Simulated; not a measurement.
# GaNH$_{6}$O: molecular dynamics (part 1 of 3)

GaNH$_{6}$O, computed with RKS PBE0/def2-SVPD.

It belongs to a series of runs on one base structure; here: dynamics from the highest image of the converged band.

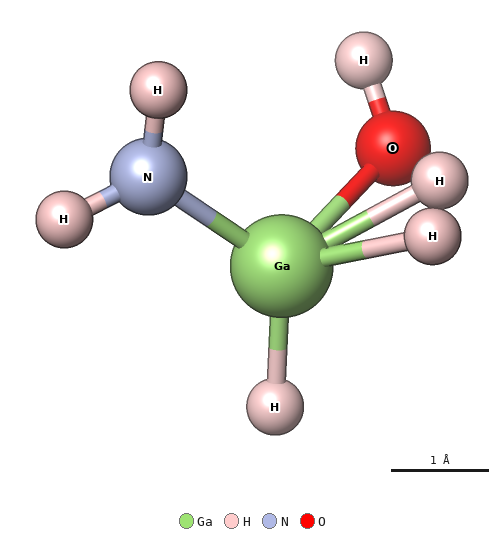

**Figure 1.** The structure as given in the input (ball-and-stick view, seen at a tilt). Sticks mark near contacts.

Input file
```yaml
crystal:
  periodic: [false, false, false]
  atoms:
    - { symbol: Ga, position_ang: [-0.079722, 0.222397, -0.068128] }
    - { symbol: H, position_ang: [-0.374202, 0.121887, 1.747899] }
    - { symbol: H, position_ang: [1.299187, -0.366694, -0.451909] }
    - { symbol: "N", position_ang: [-1.641729, -0.038502, -0.97518] }
    - { symbol: H, position_ang: [-1.728294, -0.720013, -1.716123] }
    - { symbol: H, position_ang: [-2.549181, 0.243107, -0.631636] }
    - { symbol: O, position_ang: [-0.029386, 2.038241, 0.703018] }
    - { symbol: H, position_ang: [-0.753545, 2.628403, 0.465747] }
    - { symbol: H, position_ang: [-0.309027, 1.101075, 1.556109] }
basis:
  gaussian: { orbitals: def2-SVPD }
hamiltonian:
  xc: pbe0
md:
  timestep: 0.5
  n_steps: 200
  ensemble: nve
  temperature: 300.0
  initial_velocities: maxwell_boltzmann
  seed: 7214
```

Hardware: 4 threads of Arm Neoverse V1, 24 GiB of memory available, shared host.

Launch command:
```bash
dft run input.yaml --threads 4 --pin off --max-ram 5120MiB --backend cpu --events-out ev --progress --plain --runs-dir out
```

Output
```
Engine: dft, aarch64-unknown-linux-gnu
Functional definition: PBE0
  parameter a = 0.25
  parameter kappa = 0.804
  parameter beta = 0.06672455060314922
  exchange = (1 - a)*pbe_x(kappa = kappa, mu = beta*pi^2/3) + a*exact_x
  correlation = pbe_c(beta = beta)
1342 factors; integrals over basis functions are off by at most 3.2e-4 eV
mean field evaluation 1: about -55982.3952 eV, gradient 7.4e1 eV
mean field evaluation 2: about -55957.3332 eV, gradient 1.3e2 eV
mean field evaluation 4: about -55992.3143 eV, gradient 5.8e0 eV
mean field evaluation 8: about -55992.3813 eV, gradient 3.2e-1 eV
mean field evaluation 16: about -55992.3815 eV, gradient 2.6e-5 eV
mean field -55992.38146569 eV, -2057.6820658648 hartree, gradient 2.6e-5 eV, S^2 0.000000; 0 other end points of the search recorded, 0 dependent functions left out
the calculation of the forces begins
reference -55992.38150570 eV, -2057.6820673352 hartree; 26, 26 occupied and 103, 103 virtual orbitals, 1342 factors
md step     0: t =     0.00 fs  T =   300.0 K  F+E_penalty+E_count = -55992.38146569 eV  E_kin = 0.271446 eV  conserved = -55992.11001969 eV  (26 SCF iters)
these checks for a lower state are left out or cut short: starts, cluster_reference, orbital_swaps, neighbouring_geometries, increment
1342 factors; integrals over basis functions are off by at most 3.3e-4 eV
mean field -55992.37374110 eV, -2057.6817819912 hartree, gradient 4.4e-5 eV, S^2 0.000000; 0 other end points of the search recorded, 0 dependent functions left out
the calculation of the forces begins
reference -55992.37378111 eV, -2057.6817834619 hartree; 26, 26 occupied and 103, 103 virtual orbitals, 1342 factors
md step     1: t =     0.50 fs  T =   291.7 K  F+E_penalty+E_count = -55992.37374110 eV  E_kin = 0.263912 eV  conserved = -55992.10982943 eV  (26 SCF iters)
[... from here on the SCF iterations and repeated set-up lines of each step are left out, up to the last step ...]
md step     2: t =     1.00 fs  T =   269.4 K  F+E_penalty+E_count = -55992.35322797 eV  E_kin = 0.243788 eV  conserved = -55992.10943985 eV  (27 SCF iters)
md step     3: t =     1.50 fs  T =   239.7 K  F+E_penalty+E_count = -55992.32589863 eV  E_kin = 0.216891 eV  conserved = -55992.10900732 eV  (28 SCF iters)
md step     4: t =     2.00 fs  T =   209.8 K  F+E_penalty+E_count = -55992.29850121 eV  E_kin = 0.189834 eV  conserved = -55992.10866752 eV  (28 SCF iters)
md step     5: t =     2.50 fs  T =   185.5 K  F+E_penalty+E_count = -55992.27638811 eV  E_kin = 0.167885 eV  conserved = -55992.10850285 eV  (27 SCF iters)
md step     6: t =     3.00 fs  T =   169.8 K  F+E_penalty+E_count = -55992.26217693 eV  E_kin = 0.153645 eV  conserved = -55992.10853160 eV  (27 SCF iters)
md step     7: t =     3.50 fs  T =   162.2 K  F+E_penalty+E_count = -55992.25545316 eV  E_kin = 0.146747 eV  conserved = -55992.10870648 eV  (28 SCF iters)
md step     8: t =     4.00 fs  T =   159.8 K  F+E_penalty+E_count = -55992.25354300 eV  E_kin = 0.144621 eV  conserved = -55992.10892213 eV  (28 SCF iters)
md step     9: t =     4.50 fs  T =   159.3 K  F+E_penalty+E_count = -55992.25321400 eV  E_kin = 0.144175 eV  conserved = -55992.10903941 eV  (28 SCF iters)
md step    10: t =     5.00 fs  T =   159.0 K  F+E_penalty+E_count = -55992.25284421 eV  E_kin = 0.143899 eV  conserved = -55992.10894473 eV  (28 SCF iters)
md step    11: t =     5.50 fs  T =   160.8 K  F+E_penalty+E_count = -55992.25411423 eV  E_kin = 0.145483 eV  conserved = -55992.10863128 eV  (26 SCF iters)
md step    12: t =     6.00 fs  T =   169.9 K  F+E_penalty+E_count = -55992.26201773 eV  E_kin = 0.153773 eV  conserved = -55992.10824476 eV  (27 SCF iters)
md step    13: t =     6.50 fs  T =   192.9 K  F+E_penalty+E_count = -55992.28257013 eV  E_kin = 0.174540 eV  conserved = -55992.10802985 eV  (27 SCF iters)
md step    14: t =     7.00 fs  T =   233.1 K  F+E_penalty+E_count = -55992.31911632 eV  E_kin = 0.210938 eV  conserved = -55992.10817808 eV  (26 SCF iters)
md step    15: t =     7.50 fs  T =   288.2 K  F+E_penalty+E_count = -55992.36951049 eV  E_kin = 0.260811 eV  conserved = -55992.10869971 eV  (26 SCF iters)
md step    16: t =     8.00 fs  T =   349.9 K  F+E_penalty+E_count = -55992.42603227 eV  E_kin = 0.316585 eV  conserved = -55992.10944728 eV  (26 SCF iters)
md step    17: t =     8.50 fs  T =   406.1 K  F+E_penalty+E_count = -55992.47773273 eV  E_kin = 0.367473 eV  conserved = -55992.11025957 eV  (25 SCF iters)
md step    18: t =     9.00 fs  T =   444.4 K  F+E_penalty+E_count = -55992.51316056 eV  E_kin = 0.402099 eV  conserved = -55992.11106110 eV  (25 SCF iters)
md step    19: t =     9.50 fs  T =   453.4 K  F+E_penalty+E_count = -55992.52203231 eV  E_kin = 0.410258 eV  conserved = -55992.11177458 eV  (27 SCF iters)
md step    20: t =    10.00 fs  T =   425.4 K  F+E_penalty+E_count = -55992.49701837 eV  E_kin = 0.384942 eV  conserved = -55992.11207657 eV  (24 SCF iters)
md step    21: t =    10.50 fs  T =   362.0 K  F+E_penalty+E_count = -55992.43883642 eV  E_kin = 0.327539 eV  conserved = -55992.11129702 eV  (25 SCF iters)
md step    22: t =    11.00 fs  T =   283.1 K  F+E_penalty+E_count = -55992.36522735 eV  E_kin = 0.256200 eV  conserved = -55992.10902757 eV  (25 SCF iters)
md step    23: t =    11.50 fs  T =   229.9 K  F+E_penalty+E_count = -55992.31439033 eV  E_kin = 0.208014 eV  conserved = -55992.10637583 eV  (26 SCF iters)
md step    24: t =    12.00 fs  T =   244.2 K  F+E_penalty+E_count = -55992.32674264 eV  E_kin = 0.220939 eV  conserved = -55992.10580408 eV  (25 SCF iters)
md step    25: t =    12.50 fs  T =   333.8 K  F+E_penalty+E_count = -55992.41024037 eV  E_kin = 0.301989 eV  conserved = -55992.10825164 eV  (25 SCF iters)
md step    26: t =    13.00 fs  T =   460.3 K  F+E_penalty+E_count = -55992.52814111 eV  E_kin = 0.416494 eV  conserved = -55992.11164715 eV  (25 SCF iters)
md step    27: t =    13.50 fs  T =   568.6 K  F+E_penalty+E_count = -55992.62800283 eV  E_kin = 0.514467 eV  conserved = -55992.11353619 eV  (25 SCF iters)
md step    28: t =    14.00 fs  T =   623.6 K  F+E_penalty+E_count = -55992.67761940 eV  E_kin = 0.564237 eV  conserved = -55992.11338200 eV  (25 SCF iters)
md step    29: t =    14.50 fs  T =   622.4 K  F+E_penalty+E_count = -55992.67522872 eV  E_kin = 0.563202 eV  conserved = -55992.11202644 eV  (25 SCF iters)
md step    30: t =    15.00 fs  T =   583.8 K  F+E_penalty+E_count = -55992.63866564 eV  E_kin = 0.528228 eV  conserved = -55992.11043793 eV  (25 SCF iters)
md step    31: t =    15.50 fs  T =   532.4 K  F+E_penalty+E_count = -55992.59093595 eV  E_kin = 0.481758 eV  conserved = -55992.10917764 eV  (25 SCF iters)
md step    32: t =    16.00 fs  T =   489.3 K  F+E_penalty+E_count = -55992.55111914 eV  E_kin = 0.442719 eV  conserved = -55992.10839976 eV  (25 SCF iters)
md step    33: t =    16.50 fs  T =   467.9 K  F+E_penalty+E_count = -55992.53137974 eV  E_kin = 0.423361 eV  conserved = -55992.10801886 eV  (26 SCF iters)
md step    34: t =    17.00 fs  T =   475.2 K  F+E_penalty+E_count = -55992.53785809 eV  E_kin = 0.429976 eV  conserved = -55992.10788179 eV  (26 SCF iters)
md step    35: t =    17.50 fs  T =   513.8 K  F+E_penalty+E_count = -55992.57279848 eV  E_kin = 0.464890 eV  conserved = -55992.10790864 eV  (25 SCF iters)
md step    36: t =    18.00 fs  T =   583.0 K  F+E_penalty+E_count = -55992.63572765 eV  E_kin = 0.527554 eV  conserved = -55992.10817413 eV  (26 SCF iters)
md step    37: t =    18.50 fs  T =   678.0 K  F+E_penalty+E_count = -55992.72241325 eV  E_kin = 0.613499 eV  conserved = -55992.10891465 eV  (25 SCF iters)
md step    38: t =    19.00 fs  T =   786.0 K  F+E_penalty+E_count = -55992.82157812 eV  E_kin = 0.711149 eV  conserved = -55992.11042863 eV  (25 SCF iters)
md step    39: t =    19.50 fs  T =   882.3 K  F+E_penalty+E_count = -55992.91113448 eV  E_kin = 0.798360 eV  conserved = -55992.11277415 eV  (26 SCF iters)
md step    40: t =    20.00 fs  T =   932.3 K  F+E_penalty+E_count = -55992.95875872 eV  E_kin = 0.843583 eV  conserved = -55992.11517522 eV  (26 SCF iters)
md step    41: t =    20.50 fs  T =   906.2 K  F+E_penalty+E_count = -55992.93541043 eV  E_kin = 0.819928 eV  conserved = -55992.11548211 eV  (26 SCF iters)
md step    42: t =    21.00 fs  T =   812.9 K  F+E_penalty+E_count = -55992.84704981 eV  E_kin = 0.735572 eV  conserved = -55992.11147809 eV  (26 SCF iters)
md step    43: t =    21.50 fs  T =   724.7 K  F+E_penalty+E_count = -55992.76109463 eV  E_kin = 0.655744 eV  conserved = -55992.10535033 eV  (25 SCF iters)
md step    44: t =    22.00 fs  T =   733.7 K  F+E_penalty+E_count = -55992.76807370 eV  E_kin = 0.663857 eV  conserved = -55992.10421717 eV  (25 SCF iters)
md step    45: t =    22.50 fs  T =   855.4 K  F+E_penalty+E_count = -55992.88381633 eV  E_kin = 0.774015 eV  conserved = -55992.10980151 eV  (25 SCF iters)
md step    46: t =    23.00 fs  T =  1008.0 K  F+E_penalty+E_count = -55993.02738940 eV  E_kin = 0.912092 eV  conserved = -55992.11529788 eV  (25 SCF iters)
md step    47: t =    23.50 fs  T =  1101.2 K  F+E_penalty+E_count = -55993.11262296 eV  E_kin = 0.996361 eV  conserved = -55992.11626196 eV  (25 SCF iters)
md step    48: t =    24.00 fs  T =  1106.9 K  F+E_penalty+E_count = -55993.11567039 eV  E_kin = 1.001566 eV  conserved = -55992.11410446 eV  (25 SCF iters)
md step    49: t =    24.50 fs  T =  1050.4 K  F+E_penalty+E_count = -55993.06187272 eV  E_kin = 0.950443 eV  conserved = -55992.11142994 eV  (25 SCF iters)
md step    50: t =    25.00 fs  T =   971.9 K  F+E_penalty+E_count = -55992.98889170 eV  E_kin = 0.879438 eV  conserved = -55992.10945340 eV  (25 SCF iters)
md step    51: t =    25.50 fs  T =   904.4 K  F+E_penalty+E_count = -55992.92657916 eV  E_kin = 0.818293 eV  conserved = -55992.10828635 eV  (25 SCF iters)
md step    52: t =    26.00 fs  T =   868.3 K  F+E_penalty+E_count = -55992.89335592 eV  E_kin = 0.785645 eV  conserved = -55992.10771045 eV  (25 SCF iters)
md step    53: t =    26.50 fs  T =   874.2 K  F+E_penalty+E_count = -55992.89852832 eV  E_kin = 0.790953 eV  conserved = -55992.10757544 eV  (25 SCF iters)
md step    54: t =    27.00 fs  T =   924.3 K  F+E_penalty+E_count = -55992.94421414 eV  E_kin = 0.836306 eV  conserved = -55992.10790825 eV  (25 SCF iters)
md step    55: t =    27.50 fs  T =  1012.4 K  F+E_penalty+E_count = -55993.02490542 eV  E_kin = 0.916008 eV  conserved = -55992.10889747 eV  (26 SCF iters)
md step    56: t =    28.00 fs  T =  1120.8 K  F+E_penalty+E_count = -55993.12491930 eV  E_kin = 1.014158 eV  conserved = -55992.11076115 eV  (26 SCF iters)
md step    57: t =    28.50 fs  T =  1218.5 K  F+E_penalty+E_count = -55993.21594096 eV  E_kin = 1.102531 eV  conserved = -55992.11341022 eV  (26 SCF iters)
md step    58: t =    29.00 fs  T =  1264.7 K  F+E_penalty+E_count = -55993.26008671 eV  E_kin = 1.144282 eV  conserved = -55992.11580482 eV  (26 SCF iters)
md step    59: t =    29.50 fs  T =  1228.8 K  F+E_penalty+E_count = -55993.22743813 eV  E_kin = 1.111866 eV  conserved = -55992.11557189 eV  (26 SCF iters)
md step    60: t =    30.00 fs  T =  1126.7 K  F+E_penalty+E_count = -55993.13034892 eV  E_kin = 1.019421 eV  conserved = -55992.11092826 eV  (26 SCF iters)
md step    61: t =    30.50 fs  T =  1036.4 K  F+E_penalty+E_count = -55993.04296220 eV  E_kin = 0.937758 eV  conserved = -55992.10520383 eV  (26 SCF iters)
md step    62: t =    31.00 fs  T =  1042.5 K  F+E_penalty+E_count = -55993.04850414 eV  E_kin = 0.943250 eV  conserved = -55992.10525437 eV  (26 SCF iters)
md step    63: t =    31.50 fs  T =  1144.9 K  F+E_penalty+E_count = -55993.14674714 eV  E_kin = 1.035910 eV  conserved = -55992.11083745 eV  (26 SCF iters)
md step    64: t =    32.00 fs  T =  1262.0 K  F+E_penalty+E_count = -55993.25701270 eV  E_kin = 1.141879 eV  conserved = -55992.11513362 eV  (25 SCF iters)
md step    65: t =    32.50 fs  T =  1320.6 K  F+E_penalty+E_count = -55993.31023669 eV  E_kin = 1.194908 eV  conserved = -55992.11532829 eV  (26 SCF iters)
md step    66: t =    33.00 fs  T =  1305.6 K  F+E_penalty+E_count = -55993.29471637 eV  E_kin = 1.181346 eV  conserved = -55992.11337030 eV  (26 SCF iters)
md step    67: t =    33.50 fs  T =  1240.9 K  F+E_penalty+E_count = -55993.23407399 eV  E_kin = 1.122795 eV  conserved = -55992.11127889 eV  (26 SCF iters)
md step    68: t =    34.00 fs  T =  1158.4 K  F+E_penalty+E_count = -55993.15782594 eV  E_kin = 1.048155 eV  conserved = -55992.10967136 eV  (25 SCF iters)
md step    69: t =    34.50 fs  T =  1084.8 K  F+E_penalty+E_count = -55993.09008822 eV  E_kin = 0.981559 eV  conserved = -55992.10852877 eV  (25 SCF iters)
md step    70: t =    35.00 fs  T =  1039.5 K  F+E_penalty+E_count = -55993.04842406 eV  E_kin = 0.940601 eV  conserved = -55992.10782278 eV  (25 SCF iters)
md step    71: t =    35.50 fs  T =  1034.6 K  F+E_penalty+E_count = -55993.04373492 eV  E_kin = 0.936108 eV  conserved = -55992.10762647 eV  (24 SCF iters)
md step    72: t =    36.00 fs  T =  1072.9 K  F+E_penalty+E_count = -55993.07889234 eV  E_kin = 0.970803 eV  conserved = -55992.10808942 eV  (25 SCF iters)
md step    73: t =    36.50 fs  T =  1146.1 K  F+E_penalty+E_count = -55993.14640851 eV  E_kin = 1.037006 eV  conserved = -55992.10940237 eV  (25 SCF iters)
md step    74: t =    37.00 fs  T =  1231.4 K  F+E_penalty+E_count = -55993.22589879 eV  E_kin = 1.114239 eV  conserved = -55992.11165991 eV  (25 SCF iters)
md step    75: t =    37.50 fs  T =  1292.3 K  F+E_penalty+E_count = -55993.28375335 eV  E_kin = 1.169294 eV  conserved = -55992.11445929 eV  (25 SCF iters)
md step    76: t =    38.00 fs  T =  1287.5 K  F+E_penalty+E_count = -55993.28120018 eV  E_kin = 1.164939 eV  conserved = -55992.11626119 eV  (25 SCF iters)
md step    77: t =    38.50 fs  T =  1198.3 K  F+E_penalty+E_count = -55993.19881666 eV  E_kin = 1.084254 eV  conserved = -55992.11456235 eV  (26 SCF iters)
md step    78: t =    39.00 fs  T =  1063.0 K  F+E_penalty+E_count = -55993.07081027 eV  E_kin = 0.961850 eV  conserved = -55992.10896029 eV  (25 SCF iters)
md step    79: t =    39.50 fs  T =   971.5 K  F+E_penalty+E_count = -55992.98368915 eV  E_kin = 0.879023 eV  conserved = -55992.10466597 eV  (24 SCF iters)
md step    80: t =    40.00 fs  T =   987.2 K  F+E_penalty+E_count = -55993.00012767 eV  E_kin = 0.893241 eV  conserved = -55992.10688633 eV  (25 SCF iters)
md step    81: t =    40.50 fs  T =  1079.9 K  F+E_penalty+E_count = -55993.08936856 eV  E_kin = 0.977085 eV  conserved = -55992.11228314 eV  (25 SCF iters)
md step    82: t =    41.00 fs  T =  1166.6 K  F+E_penalty+E_count = -55993.17061722 eV  E_kin = 1.055577 eV  conserved = -55992.11503987 eV  (25 SCF iters)
md step    83: t =    41.50 fs  T =  1193.9 K  F+E_penalty+E_count = -55993.19486915 eV  E_kin = 1.080283 eV  conserved = -55992.11458567 eV  (25 SCF iters)
md step    84: t =    42.00 fs  T =  1157.7 K  F+E_penalty+E_count = -55993.16051026 eV  E_kin = 1.047545 eV  conserved = -55992.11296569 eV  (26 SCF iters)
md step    85: t =    42.50 fs  T =  1078.8 K  F+E_penalty+E_count = -55993.08743408 eV  E_kin = 0.976135 eV  conserved = -55992.11129941 eV  (25 SCF iters)
md step    86: t =    43.00 fs  T =   983.1 K  F+E_penalty+E_count = -55992.99928533 eV  E_kin = 0.889510 eV  conserved = -55992.10977546 eV  (25 SCF iters)
md step    87: t =    43.50 fs  T =   895.5 K  F+E_penalty+E_count = -55992.91878293 eV  E_kin = 0.810292 eV  conserved = -55992.10849049 eV  (25 SCF iters)
md step    88: t =    44.00 fs  T =   837.5 K  F+E_penalty+E_count = -55992.86540743 eV  E_kin = 0.757748 eV  conserved = -55992.10765926 eV  (25 SCF iters)
md step    89: t =    44.50 fs  T =   822.5 K  F+E_penalty+E_count = -55992.85177287 eV  E_kin = 0.744257 eV  conserved = -55992.10751563 eV  (25 SCF iters)
md step    90: t =    45.00 fs  T =   852.7 K  F+E_penalty+E_count = -55992.87979745 eV  E_kin = 0.771531 eV  conserved = -55992.10826646 eV  (25 SCF iters)
md step    91: t =    45.50 fs  T =   914.6 K  F+E_penalty+E_count = -55992.93759102 eV  E_kin = 0.827544 eV  conserved = -55992.11004668 eV  (25 SCF iters)
md step    92: t =    46.00 fs  T =   978.5 K  F+E_penalty+E_count = -55992.99806683 eV  E_kin = 0.885373 eV  conserved = -55992.11269343 eV  (25 SCF iters)
md step    93: t =    46.50 fs  T =  1003.3 K  F+E_penalty+E_count = -55993.02299841 eV  E_kin = 0.907779 eV  conserved = -55992.11521938 eV  (25 SCF iters)
md step    94: t =    47.00 fs  T =   955.2 K  F+E_penalty+E_count = -55992.97978265 eV  E_kin = 0.864292 eV  conserved = -55992.11549045 eV  (26 SCF iters)
md step    95: t =    47.50 fs  T =   841.0 K  F+E_penalty+E_count = -55992.87277442 eV  E_kin = 0.760956 eV  conserved = -55992.11181880 eV  (25 SCF iters)
md step    96: t =    48.00 fs  T =   724.9 K  F+E_penalty+E_count = -55992.76268887 eV  E_kin = 0.655932 eV  conserved = -55992.10675657 eV  (25 SCF iters)
md step    97: t =    48.50 fs  T =   684.5 K  F+E_penalty+E_count = -55992.72534110 eV  E_kin = 0.619318 eV  conserved = -55992.10602286 eV  (25 SCF iters)
md step    98: t =    49.00 fs  T =   733.2 K  F+E_penalty+E_count = -55992.77327140 eV  E_kin = 0.663381 eV  conserved = -55992.10989019 eV  (24 SCF iters)
md step    99: t =    49.50 fs  T =   815.6 K  F+E_penalty+E_count = -55992.85116258 eV  E_kin = 0.737969 eV  conserved = -55992.11319351 eV  (24 SCF iters)
md step   100: t =    50.00 fs  T =   874.3 K  F+E_penalty+E_count = -55992.90498089 eV  E_kin = 0.791108 eV  conserved = -55992.11387301 eV  (25 SCF iters)
md step   101: t =    50.50 fs  T =   887.4 K  F+E_penalty+E_count = -55992.91628759 eV  E_kin = 0.802972 eV  conserved = -55992.11331571 eV  (25 SCF iters)
md step   102: t =    51.00 fs  T =   857.0 K  F+E_penalty+E_count = -55992.88786817 eV  E_kin = 0.775460 eV  conserved = -55992.11240833 eV  (25 SCF iters)
md step   103: t =    51.50 fs  T =   795.3 K  F+E_penalty+E_count = -55992.83070058 eV  E_kin = 0.719580 eV  conserved = -55992.11112020 eV  (25 SCF iters)
md step   104: t =    52.00 fs  T =   721.9 K  F+E_penalty+E_count = -55992.76274558 eV  E_kin = 0.653164 eV  conserved = -55992.10958159 eV  (25 SCF iters)
md step   105: t =    52.50 fs  T =   661.1 K  F+E_penalty+E_count = -55992.70642704 eV  E_kin = 0.598189 eV  conserved = -55992.10823846 eV  (24 SCF iters)
```

Cost: the PBE0/def2-SVPD dynamics run behind this (9 atoms in its input) took 6.2 min (wall time) on 4 threads of Arm Neoverse V1. The machine was shared, and the program was a development build.
